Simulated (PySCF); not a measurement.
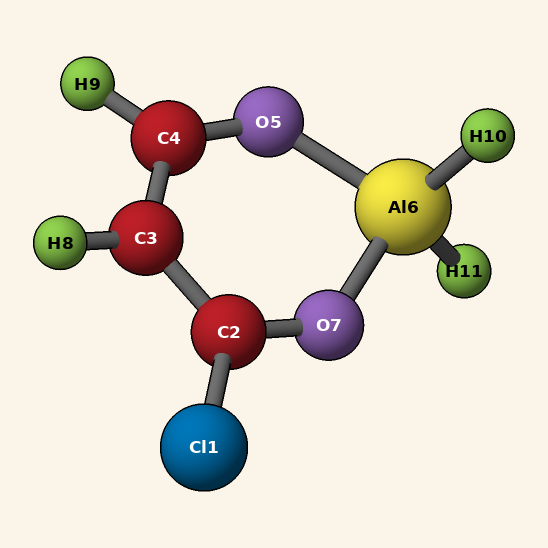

The questions are on isotropic NMR shieldings of the H atoms. Geometry: a frame of a GFN2-xTB molecular-dynamics simulation, not a minimum. Level of theory: GIAO PBE0/pcSseg-1 NMR shielding, non-relativistic, gas phase (PySCF 2.14.0).

### Which H atom is the most shielded (lowest chemical shift)?

H10 (27.56 ppm).

### Which H atom is the least shielded (highest chemical shift)?

H9 (23.10 ppm).

### How wide is the range of H shifts?

4.46 ppm.

List the isotropic NMR shieldings of the H atoms.

| atom | σ (ppm) |
| --- | --- |
| H8 | 25.50 |
| H9 | 23.10 |
| H10 | 27.56 |
| H11 | 27.52 |

Run time: the PBE0/pcSseg-1 NMR shielding run behind this (11 atoms in its input) needed 42 s of wall time on one thread (processor not recorded).
